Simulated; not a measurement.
## CH₆Cl₂Si: a changed input and its effect

System: CH₆Cl₂Si.
Method of run 1: RKS SPW92 (LDA)/def2-TZVPP.

The geometry comes from this level: PBE0-D4/def2-TZVP. Text and figures count atoms from 1; the logs count them from 0 in places.

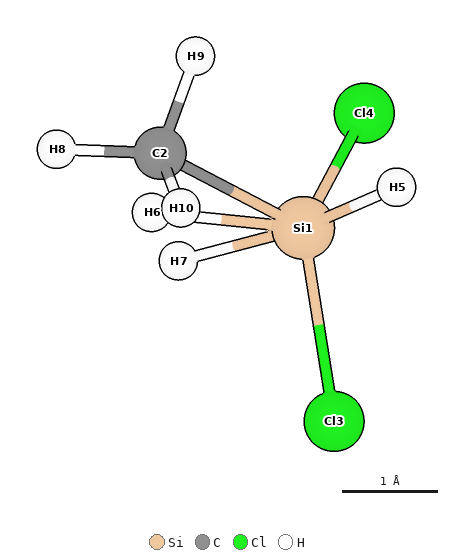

Figure 1. The structure as given in the input (ball-and-stick view, seen at a tilt; atoms are numbered from 1 in the order of the input).

### Input file, run 1
```yaml
crystal:
  periodic: [false, false, false]
  atoms:
    - {symbol: Si, position_ang: [-0.584181, 0.590613, -0.410026]}
    - {symbol: C, position_ang: [0.968775, -0.608525, 0.364118]}
    - {symbol: Cl, position_ang: [-1.655379, -0.190002, -1.994250]}
    - {symbol: Cl, position_ang: [-1.216470, 2.162961, 0.770725]}
    - {symbol: H, position_ang: [0.451464, 1.312367, -1.188585]}
    - {symbol: H, position_ang: [-0.399144, -0.637924, 0.605799]}
    - {symbol: H, position_ang: [-1.479366, -0.389243, 0.566121]}
    - {symbol: H, position_ang: [0.945704, -1.444171, 1.077689]}
    - {symbol: H, position_ang: [1.591561, 0.180941, 0.785870]}
    - {symbol: H, position_ang: [1.376937, -0.976917, -0.577460]}
basis:
  gaussian: {orbitals: def2-TZVPP}
hamiltonian: {xc: lda}
```

Launched with:
```bash
dft run in.yaml --threads 4 --pin off --events-out ev --progress --plain --max-ram 9574MiB
```

Hardware: 4 threads of AMD EPYC, 15 GiB of memory available, shared host.

### Output (run 1)
```
Functional definition: SPW92
  exchange = slater_x
  correlation = pw_c
1410 factors; their error is unknown
mean field evaluation 1: about -33926.2517 eV, gradient 6.4e1 eV
mean field evaluation 2: about -33909.5967 eV, gradient 9.1e1 eV
mean field evaluation 4: about -33935.4325 eV, gradient 8.2e0 eV
mean field evaluation 8: about -33935.5750 eV, gradient 1.6e-1 eV
mean field evaluation 16: about -33935.5345 eV, gradient 2.7e-4 eV
mean field -33935.53448185 eV, -1247.1078898767 hartree, gradient 5.9e-5 eV, S^2 0.000000; 0 other end points of the search recorded, 0 dependent functions left out
reference -33935.53451920 eV, -1247.1078912491 hartree; 30, 30 occupied and 211, 211 virtual orbitals, 1410 factors
Total energy: -33935.53451920 eV, -1247.1078912491 hartree
```

For run 2 the input was changed thus:
```diff
-    - {symbol: Si, position_ang: [-0.584181, 0.590613, -0.410026]}
-    - {symbol: C, position_ang: [0.968775, -0.608525, 0.364118]}
-    - {symbol: Cl, position_ang: [-1.655379, -0.190002, -1.994250]}
-    - {symbol: Cl, position_ang: [-1.216470, 2.162961, 0.770725]}
-    - {symbol: H, position_ang: [0.451464, 1.312367, -1.188585]}
-    - {symbol: H, position_ang: [-0.399144, -0.637924, 0.605799]}
-    - {symbol: H, position_ang: [-1.479366, -0.389243, 0.566121]}
-    - {symbol: H, position_ang: [0.945704, -1.444171, 1.077689]}
-    - {symbol: H, position_ang: [1.591561, 0.180941, 0.785870]}
-    - {symbol: H, position_ang: [1.376937, -0.976917, -0.577460]}
+    - {symbol: Si, position_ang: [-1.373849, 1.123167, -0.738855]}
+    - {symbol: C, position_ang: [1.475622, -1.204814, 0.792012]}
+    - {symbol: Cl, position_ang: [-2.421753, 0.724131, -2.444168]}
+    - {symbol: Cl, position_ang: [-2.020385, 2.873951, 0.087056]}
+    - {symbol: H, position_ang: [0.050872, 1.271413, -1.090485]}
+    - {symbol: H, position_ang: [0.544669, -1.552936, 1.238711]}
+    - {symbol: H, position_ang: [-1.618747, 0.034143, 0.225056]}
+    - {symbol: H, position_ang: [2.304016, -1.803023, 1.170051]}
+    - {symbol: H, position_ang: [1.637561, -0.158911, 1.052403]}
+    - {symbol: H, position_ang: [1.421896, -1.307022, -0.291781]}
```

Predict how the results change.

With the same method and basis, run 2 lies 54.5 kcal/mol lower.

### Output (run 2)
```
Functional definition: SPW92
  exchange = slater_x
  correlation = pw_c
1410 factors; their error is unknown
mean field evaluation 1: about -33928.7062 eV, gradient 6.4e1 eV
mean field evaluation 2: about -33919.1658 eV, gradient 8.1e1 eV
mean field evaluation 4: about -33937.9072 eV, gradient 4.3e0 eV
mean field evaluation 8: about -33937.8973 eV, gradient 3.5e-1 eV
mean field evaluation 16: about -33937.8975 eV, gradient 3.7e-5 eV
mean field -33937.89747577 eV, -1247.1947283014 hartree, gradient 3.7e-5 eV, S^2 0.000000; 0 other end points of the search recorded, 0 dependent functions left out
reference -33937.89751906 eV, -1247.1947298922 hartree; 30, 30 occupied and 211, 211 virtual orbitals, 1410 factors
Total energy: -33937.89751906 eV, -1247.1947298922 hartree
```

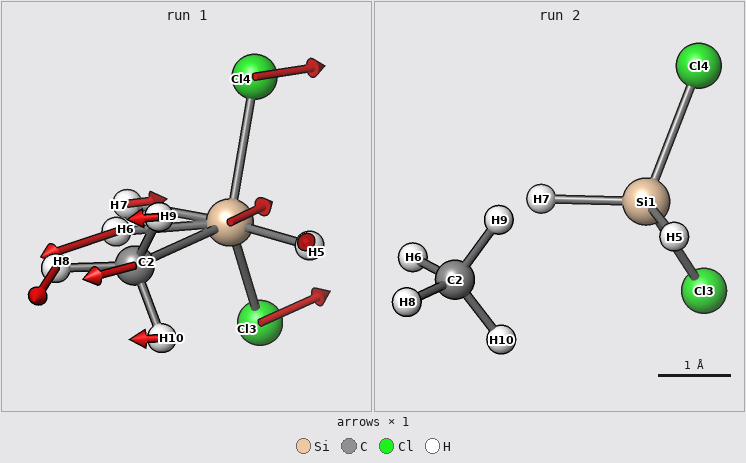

Figure 2. The two input geometries at one scale (ball-and-stick view, seen at a tilt). The red arrows on the first give the shifts of the atoms after the best rigid fit, at true length. H6 moves most after the best rigid fit: 1.44 Å. By element the largest moves are H 1.44 Å, Cl 1.28 Å, Si 1.00 Å, C 0.90 Å. Among the contacts that change: Si1–H6 1.605 → 3.841 Å, Si1–C2 2.109 → 3.985 Å, C2–H6 1.389 → 1.090 Å, Si1–H7 1.648 → 1.475 Å.

### The two runs side by side

| quantity | run 1 | run 2 |
| --- | --- | --- |
| outcome | converged | converged |
| total energy (hartree) | −1247.107891 | −1247.194730 |
| basis functions | 241 | 241 |

Timing: of two timed runs behind this (inputs of 10 atoms), the shorter needed 0.4 s of wall time and the longer 0.55 s, on 4 threads of AMD EPYC 9R45. The machines were shared, so the times are rough. The program was a development build.
